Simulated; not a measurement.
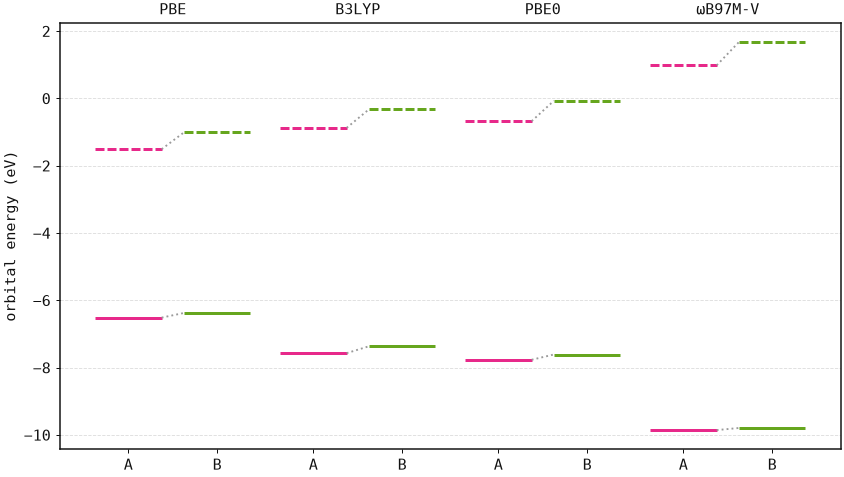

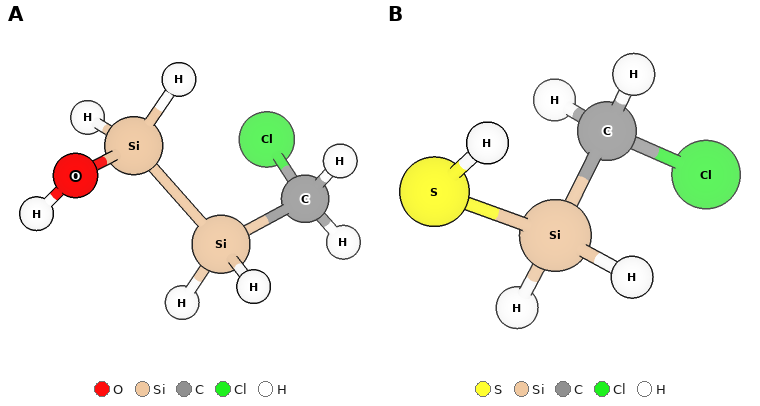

One change: A, CH₇ClOSi₂ (SMILES O[SiH2][SiH2]CCl), becomes B, CH₅ClSSi (SMILES S[SiH2]CCl). SiH₃O (bound through Si) on Si is replaced by SH. HOMO (solid) and LUMO (dashed) computed in def2-TZVPP at PBE0-D4/def2-TZVP geometries, both minima by their frequencies, gas phase. Empty levels above zero depend strongly on the basis.

Question: What does the change do to HOMO and LUMO?

Answer: PBE: the HOMO rises by 0.14 eV, the LUMO rises by 0.50 eV, and the separation goes from 5.00 to 5.36 eV. B3LYP: the HOMO rises by 0.20 eV, the LUMO rises by 0.55 eV, and the separation goes from 6.70 to 7.04 eV. PBE0: the HOMO rises by 0.16 eV, the LUMO rises by 0.61 eV, and the separation goes from 7.09 to 7.54 eV. ωB97M-V: the HOMO rises by 0.06 eV, the LUMO rises by 0.69 eV, and the separation goes from 10.84 to 11.47 eV.

Question: Do the functionals agree on the effect?

Answer: They agree on the direction for both levels; the HOMO shift lies between 0.06 and 0.20 eV and the LUMO shift between 0.50 and 0.69 eV, while the separations themselves differ by up to 6.1 eV between functionals.

Note: one conformer of each flexible molecule.
